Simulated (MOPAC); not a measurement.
# Geometry relaxation of C2H7AlF2O (part 1 of 3)

C2H7AlF2O, SMILES FC[O+]([AlH3-])CF, computed with PM6-DH+, closed shell, dispersion DH+ (MOPAC 23.2.5).

The atoms were displaced at random from an optimised geometry.

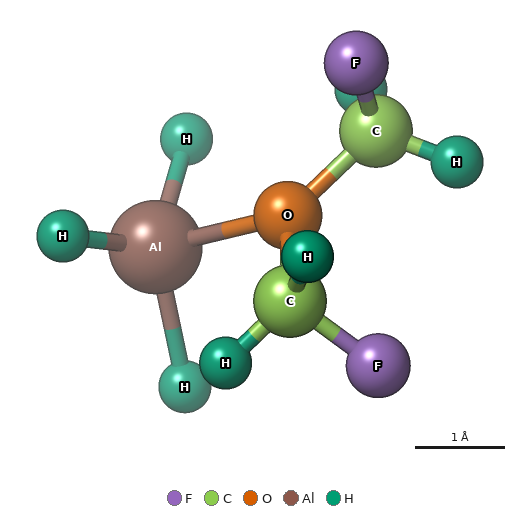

The input geometry (ball-and-stick view, seen at a tilt). Sticks mark near contacts.

Results in brief:

| quantity | value |
| --- | --- |
| outcome | converged |
| heat of formation | −82.21 kcal/mol |
| basis functions | 36 |
| largest force | 0.002 eV/Å |
| HOMO | −10.72 eV |
| LUMO | −0.06 eV |
| dipole moment | 3.34 D |
| hardware | 1 thread of Arm Neoverse N1, 98 GiB of memory available, shared host |
| wall time | 0.88 s |
| peak memory | 0.075 GiB |

Remarks:

MOPAC's energies along a path are heats of formation.

The input (c2h7alf2o.mop):
```
PM6-DH+ BFGS CYCLES=300 SINGLET GNORM=0.1 AUX(PRECISION=9) THREADS=1
job C2H7AlF2O

F     -0.213630 1    -1.036569 1    -1.837055 1
C      0.650486 1    -0.623698 1    -1.030190 1
O     -0.007607 1     0.149710 1    -0.046805 1
Al     0.126359 1    -0.780546 1     1.572304 1
C     -0.650085 1     1.339401 1    -0.363546 1
F      0.319884 1     2.125323 1    -0.604767 1
H      0.944166 1    -1.525640 1    -0.650056 1
H      1.305530 1     0.037674 1    -1.637150 1
H     -0.804701 1     0.338189 1     2.420113 1
H      1.528173 1    -0.857674 1     1.735876 1
H     -0.661282 1    -2.242587 1     1.193694 1
H     -1.184486 1     1.301893 1    -1.197620 1
H     -1.171815 1     1.615325 1     0.487005 1
```

Command:
```bash
mopac c2h7alf2o.mop
```

Log:
```
MOPAC v23.2.5
PM6-DH+ CALCULATION RESULTS

 *  PM6-DH+    - CORRECT DISPERSION AND HYDROGEN BOND TERMS USING PM6-DH+
 *  SINGLET    - SPIN STATE DEFINED AS A SINGLET
 *  BFGS       - USE THE BFGS GEOMETRY OPTIMIZER
 *  THREADS=1  - MULTI-THREADING NOT USED
 *  CYCLES=    - DO A MAXIMUM OF 300 STEPS
 *  GNORM      - EXIT WHEN GRADIENT NORM DROPS BELOW 0.100
 *  AUX        - OUTPUT AUXILIARY INFORMATION
PM6-DH+ BFGS CYCLES=300 SINGLET GNORM=0.1 AUX(PRECISION=9) THREADS=1
 job C2H7AlF2O

   ATOM   CHEMICAL          X               Y               Z
  NUMBER   SYMBOL      (ANGSTROMS)     (ANGSTROMS)     (ANGSTROMS)

     1       F         -0.21363000  *  -1.03656900  *  -1.83705500  *
     2       C          0.65048600  *  -0.62369800  *  -1.03019000  *
     3       O         -0.00760700  *   0.14971000  *  -0.04680500  *
     4      Al          0.12635900  *  -0.78054600  *   1.57230400  *
     5       C         -0.65008500  *   1.33940100  *  -0.36354600  *
     6       F          0.31988400  *   2.12532300  *  -0.60476700  *
     7       H          0.94416600  *  -1.52564000  *  -0.65005600  *
     8       H          1.30553000  *   0.03767400  *  -1.63715000  *
     9       H         -0.80470100  *   0.33818900  *   2.42011300  *
    10       H          1.52817300  *  -0.85767400  *   1.73587600  *
    11       H         -0.66128200  *  -2.24258700  *   1.19369400  *
    12       H         -1.18448600  *   1.30189300  *  -1.19762000  *
    13       H         -1.17181500  *   1.61532500  *   0.48700500  *

          CARTESIAN COORDINATES

    NO.       ATOM           X           Y           Z

     1         F         -0.2136     -1.0366     -1.8371
     2         C          0.6505     -0.6237     -1.0302
     3         O         -0.0076      0.1497     -0.0468
     4        Al          0.1264     -0.7805      1.5723
     5         C         -0.6501      1.3394     -0.3635
     6         F          0.3199      2.1253     -0.6048
     7         H          0.9442     -1.5256     -0.6501
     8         H          1.3055      0.0377     -1.6372
     9         H         -0.8047      0.3382      2.4201
    10         H          1.5282     -0.8577      1.7359
    11         H         -0.6613     -2.2426      1.1937
    12         H         -1.1845      1.3019     -1.1976
    13         H         -1.1718      1.6153      0.4870

 "Third-Generation Hydrogen-Bonding Corrections for Semiempirical QM Methods and Force Fields"

           Empirical Formula: C2 H7 O F2 Al  =    13 atoms

      MOLECULAR POINT GROUP   :   C1

 SINGLET STATE CALCULATION

      RHF CALCULATION, NO. OF DOUBLY OCCUPIED LEVELS = 19

          Geometry optimization using BFGS

          *********************************************
          *                                           *
          *                 WARNING                   *
          *                                           *
          *********************************************

          Dispersion parameters missing for Aluminum

          *********************************************
          *                                           *
          *              END OF WARNING               *
          *                                           *
          *********************************************

 CYCLE:     1 TIME:   0.008 TIME LEFT:  2.00D  GRAD.:    85.703 HEAT: -66.24739
 CYCLE:     2 TIME:   0.004 TIME LEFT:  2.00D  GRAD.:    40.364 HEAT: -70.72337
 CYCLE:     3 TIME:   0.004 TIME LEFT:  2.00D  GRAD.:    32.011 HEAT: -72.32371
 CYCLE:     4 TIME:   0.004 TIME LEFT:  2.00D  GRAD.:    40.061 HEAT: -72.92682
 CYCLE:     5 TIME:   0.004 TIME LEFT:  2.00D  GRAD.:    19.906 HEAT: -73.72277
 CYCLE:     6 TIME:   0.004 TIME LEFT:  2.00D  GRAD.:    17.401 HEAT: -74.17780
 CYCLE:     7 TIME:   0.004 TIME LEFT:  2.00D  GRAD.:    19.099 HEAT: -74.34401
 CYCLE:     8 TIME:   0.004 TIME LEFT:  2.00D  GRAD.:    13.389 HEAT: -74.54892
 CYCLE:     9 TIME:   0.004 TIME LEFT:  2.00D  GRAD.:    10.701 HEAT: -74.74852
 CYCLE:    10 TIME:   0.004 TIME LEFT:  2.00D  GRAD.:    10.000 HEAT: -74.89551
[... 133 lines of further cycles ...]
 CYCLE:   144 TIME:   0.004 TIME LEFT:  2.00D  GRAD.:     3.530 HEAT: -82.18883
 CYCLE:   145 TIME:   0.004 TIME LEFT:  2.00D  GRAD.:     1.558 HEAT: -82.20031
 CYCLE:   146 TIME:   0.004 TIME LEFT:  2.00D  GRAD.:     1.153 HEAT: -82.20290
 CYCLE:   147 TIME:   0.004 TIME LEFT:  2.00D  GRAD.:     0.847 HEAT: -82.20392
 CYCLE:   148 TIME:   0.004 TIME LEFT:  2.00D  GRAD.:     0.370 HEAT: -82.20445
 CYCLE:   149 TIME:   0.008 TIME LEFT:  2.00D  GRAD.:     0.386 HEAT: -82.20481
 CYCLE:   150 TIME:   0.004 TIME LEFT:  2.00D  GRAD.:     0.181 HEAT: -82.20493
 CYCLE:   151 TIME:   0.008 TIME LEFT:  2.00D  GRAD.:     0.168 HEAT: -82.20493
 CYCLE:   152 TIME:   0.004 TIME LEFT:  2.00D  GRAD.:     0.107 HEAT: -82.20499
 CYCLE:   153 TIME:   0.004 TIME LEFT:  2.00D  GRAD.:     0.117 HEAT: -82.20500
 TEST ON GRADIENT SATISFIED
PETERS TEST SATISFIED

 -------------------------------------------------------------------------------
 PM6-DH+ BFGS CYCLES=300 SINGLET GNORM=0.1 AUX(PRECISION=9) THREADS=1
 job C2H7AlF2O

     PETERS TEST WAS SATISFIED IN BFGS OPTIMIZATION
     SCF FIELD WAS ACHIEVED

                              PM6-DH+ CALCULATION

          FINAL HEAT OF FORMATION =        -82.20502 KCAL/MOL =    -343.94579 KJ/MOL

          COSMO AREA              =        138.15 SQUARE ANGSTROMS
          COSMO VOLUME            =        134.36 CUBIC ANGSTROMS

          GRADIENT NORM           =          0.06066          =       0.01682 PER ATOM
          IONIZATION POTENTIAL    =         10.725395 EV
          HOMO LUMO ENERGIES (EV) =        -10.725 -0.058
          NO. OF FILLED LEVELS    =         19
          MOLECULAR WEIGHT        =        112.0550         POINT GROUP:  C1

          MOLECULAR DIMENSIONS (Angstroms)

            Atom       Atom       Distance
            H    10    F     6     5.08955
            H     8    H     9     4.18710
            H    11    H     7     3.37746

          SCF CALCULATIONS        =        251

          WALL-CLOCK TIME         =      0.855 SECONDS
          COMPUTATION TIME        =      0.855 SECONDS

   ATOM   CHEMICAL          X               Y               Z
  NUMBER   SYMBOL      (ANGSTROMS)     (ANGSTROMS)     (ANGSTROMS)

     1       F          0.00053145  *  -1.60917574  *  -1.23028684  *
     2       C          0.79126748  *  -0.51622935  *  -1.37800083  *
     3       O          0.52787391  *   0.20054067  *  -0.14914188  *
     4      Al         -0.19527233  *  -1.32797737  *   1.13308849  *
     5       C         -0.48207756  *   1.23829191  *  -0.21843916  *
     6       F          0.12702701  *   2.19514615  *  -0.96667060  *
     7       H          1.86106340  *  -0.79848806  *  -1.30140060  *
     8       H          0.50982145  *   0.03070994  *  -2.28960003  *
     9       H          0.06123370  *  -0.28022508  *   2.28545880  *
    10       H          0.86461302  *  -2.47081750  *   0.92760041  *
    11       H         -1.68299457  *  -1.49031843  *   0.64273099  *
    12       H         -1.41249868  *   0.92218541  *  -0.71966707  *
    13       H         -0.58183425  *   1.60968914  *   0.82310475  *

                             CARTESIAN COORDINATES

   1    F        0.000531454    -1.609175741    -1.230286838
   2    C        0.791267480    -0.516229353    -1.378000829
   3    O        0.527873907     0.200540667    -0.149141883
   4   Al       -0.195272335    -1.327977372     1.133088489
   5    C       -0.482077559     1.238291912    -0.218439157
   6    F        0.127027014     2.195146154    -0.966670596
   7    H        1.861063401    -0.798488065    -1.301400600
   8    H        0.509821453     0.030709937    -2.289600034
   9    H        0.061233697    -0.280225081     2.285458802
  10    H        0.864613018    -2.470817495     0.927600412
  11    H       -1.682994566    -1.490318433     0.642730986
  12    H       -1.412498683     0.922185408    -0.719667074
  13    H       -0.581834252     1.609689144     0.823104752

           Empirical Formula: C2 H7 O F2 Al  =    13 atoms

      MOLECULAR POINT GROUP   :   C1

                  EIGENVALUES
 -42.31324 -42.22706 -31.45418 -26.75948 -24.48235 -19.59334 -19.16348 -18.60594
 -17.78759 -17.52359 -16.65865 -15.81496 -15.67544 -14.64646 -13.88153 -13.46153
 -12.58028 -10.98086 -10.72539  -0.05821   1.89741   2.13022   2.46024   2.66406
   3.90330   3.99389   4.14814   4.31600   4.95654   6.22432   6.32918 115.84564
 116.00865 116.14198 116.97921 117.03104

              NET ATOMIC CHARGES AND DIPOLE CONTRIBUTIONS

  ATOM NO.   TYPE          CHARGE      No. of ELECS.   s-Pop       p-Pop       d-Pop
    1          F          -0.163519        7.1635     1.97065     5.19287
    2          C           0.124054        3.8759     1.15253     2.72342
    3          O          -0.362951        6.3630     1.83920     4.52375
    4         Al           0.133991        2.8660     1.07373     1.76126     0.03102
    5          C           0.142349        3.8577     1.15358     2.70407
    6          F          -0.196204        7.1962     1.97167     5.22454
    7          H           0.168407        0.8316     0.83159
    8          H           0.142399        0.8576     0.85760
    9          H          -0.111261        1.1113     1.11126
   10          H          -0.089562        1.0896     1.08956
   11          H          -0.107664        1.1077     1.10766
   12          H           0.144572        0.8554     0.85543
   13          H           0.175389        0.8246     0.82461
 DIPOLE           X         Y         Z       TOTAL
 POINT-CHG.    -0.175     1.885    -2.482     3.121
 HYBRID         0.121     0.077    -0.221     0.264
 SUM           -0.054     1.962    -2.703     3.340

          ATOMIC ORBITAL ELECTRON POPULATIONS

     Atom    s        px        py        pz      x^2-y^2     xz        z^2       yz        xy
    1  F   1.97065   1.73175   1.50617   1.95494
    2  C   1.15253   1.01548   0.82505   0.88288
    3  O   1.83920   1.58012   1.51475   1.42889
    4 Al   1.07373   0.73939   0.58410   0.43777   0.00653   0.00409   0.00574   0.00853   0.00612
    5  C   1.15358   0.89195   0.77087   1.04125
    6  F   1.97167   1.83622   1.61829   1.77002
    7  H   0.83159
    8  H   0.85760
    9  H   1.11126
   10  H   1.08956
   11  H   1.10766
   12  H   0.85543
   13  H   0.82461

 *                    *
 * JOB ENDED NORMALLY *
 *                    *

 TOTAL JOB TIME:             0.86 SECONDS

 == MOPAC DONE ==
```

Trajectory as extended XYZ (Å, eV, eV/Å), 36 of the 153 frames kept, from step=0 to step=152:
```
13
Properties=species:S:1:pos:R:3:forces:R:3 step=0 energy=-2.87276
F    -0.2474   -1.0615   -1.8706   -1.1901  -0.0028  -1.0547
C     0.6852   -0.6027   -1.0264    0.9016  -0.5768  -0.9067
O    -0.0014    0.1380   -0.0601    0.2161  -0.9992   0.7614
Al    0.0593   -0.8592    1.6823   -0.2902  -0.0046   0.9952
C    -0.6643    1.3252   -0.3453   -1.0366   0.5321   0.0255
F     0.3472    2.1549   -0.6228    0.7716   1.1321  -0.0638
H     1.0365   -1.5722   -0.5987    0.7323   0.3036   0.2928
H     1.3835    0.0491   -1.5885    0.1888  -0.1436   0.1084
H    -0.7462    0.2702    2.3605   -0.4413   0.4669   0.4564
H     1.5956   -0.8835    1.7984    0.8819   0.0411   0.1265
H    -0.6129   -2.1794    1.2501   -0.4516  -0.6099  -0.1964
H    -1.2523    1.2057   -1.2550   -0.5452   0.0602  -0.3262
H    -1.2214    1.6576    0.5747    0.2627  -0.1993  -0.2186
13
Properties=species:S:1:pos:R:3:forces:R:3 step=4 energy=-3.19692
F    -0.2708   -1.0468   -1.8976    0.0523   0.0166  -0.0133
C     0.7097   -0.6313   -1.0538   -0.2502   0.1188  -0.0677
O     0.0028    0.1000   -0.0448    0.0348  -0.0336  -0.2632
Al    0.0403   -0.8767    1.8228    0.1523   0.0258  -0.0351
C    -0.6725    1.3289   -0.3641    0.4511  -0.2967   0.0116
F     0.3570    2.1833   -0.6140   -0.1994  -0.0544   0.0413
H     1.1670   -1.5201   -0.5721    0.0046   0.0556  -0.0227
H     1.4245    0.0110   -1.5852    0.0125   0.1030  -0.1168
H    -0.7993    0.2878    2.4575   -0.0186  -0.0304   0.1401
H     1.6260   -0.8734    1.9013   -0.3472   0.0174   0.0872
H    -0.6619   -2.1930    1.3069    0.0186   0.1249   0.1429
H    -1.3041    1.2334   -1.2660    0.0877  -0.0302   0.0648
H    -1.1918    1.6230    0.5679    0.0016  -0.0168   0.0308
13
Properties=species:S:1:pos:R:3:forces:R:3 step=9 energy=-3.24778
F    -0.2779   -1.0581   -1.9099    0.1227   0.0172   0.1003
C     0.7111   -0.6211   -1.0819   -0.0193  -0.0493  -0.1888
O     0.0188    0.0751   -0.0510    0.0524   0.0389   0.0071
Al    0.0327   -0.8268    1.8872   -0.0356  -0.1468  -0.0124
C    -0.6474    1.2990   -0.3565   -0.0314   0.0052   0.0425
F     0.3502    2.1876   -0.6045   -0.0191  -0.1202   0.0692
H     1.1966   -1.4906   -0.5940    0.0308   0.0061  -0.0936
H     1.3928    0.0459   -1.6446   -0.0811  -0.0451   0.0377
H    -0.8204    0.2967    2.5671   -0.0805   0.1243   0.0273
H     1.6012   -0.7899    2.0067   -0.0340   0.0032  -0.0280
H    -0.6728   -2.1671    1.4430    0.0800   0.1498   0.0061
H    -1.2807    1.2036   -1.2566    0.0215   0.0054   0.0184
H    -1.1771    1.5831    0.5750   -0.0064   0.0114   0.0141
13
Properties=species:S:1:pos:R:3:forces:R:3 step=13 energy=-3.25773
F    -0.2779   -1.0691   -1.9098   -0.1143  -0.0371  -0.0022
C     0.7122   -0.6190   -1.1009    0.0702   0.0202   0.0389
O     0.0377    0.0698   -0.0477    0.0102  -0.0300  -0.0216
Al    0.0228   -0.7960    1.9157    0.0073   0.0863  -0.0567
C    -0.6444    1.2871   -0.3433   -0.0212  -0.0220   0.0030
F     0.3495    2.1800   -0.5821    0.0588   0.0086   0.0428
H     1.2224   -1.4838   -0.6340    0.0289   0.0187   0.0202
H     1.3644    0.0634   -1.6716    0.0248   0.0134  -0.0144
H    -0.8424    0.3327    2.5888    0.0147  -0.0203  -0.0494
H     1.5902   -0.7409    2.0164    0.0103   0.0124   0.0208
H    -0.6591   -2.1326    1.4553   -0.0429  -0.0242  -0.0080
H    -1.2678    1.1966   -1.2496   -0.0309  -0.0013   0.0218
H    -1.1780    1.5694    0.5865   -0.0159  -0.0247   0.0048
13
Properties=species:S:1:pos:R:3:forces:R:3 step=17 energy=-3.26300
F    -0.2830   -1.0781   -1.9033    0.0319  -0.0132   0.0780
C     0.7195   -0.6187   -1.1090   -0.0162   0.0108  -0.0914
O     0.0482    0.0660   -0.0534   -0.0300  -0.0141  -0.0325
Al    0.0209   -0.7663    1.8931    0.0100  -0.0538   0.0327
C    -0.6462    1.2805   -0.3347    0.0380   0.0029   0.0122
F     0.3535    2.1740   -0.5510   -0.0324   0.0293   0.0095
H     1.2505   -1.4747   -0.6479   -0.0172   0.0197   0.0181
H     1.3573    0.0702   -1.6912   -0.0126  -0.0047  -0.0003
H    -0.8584    0.3608    2.5471   -0.0131   0.0290  -0.0274
H     1.5856   -0.7014    2.0337   -0.0070  -0.0146   0.0020
H    -0.6638   -2.1093    1.4472    0.0158   0.0061   0.0029
H    -1.2726    1.1984   -1.2394    0.0300   0.0056  -0.0085
H    -1.1892    1.5464    0.5956    0.0028  -0.0030   0.0048
```
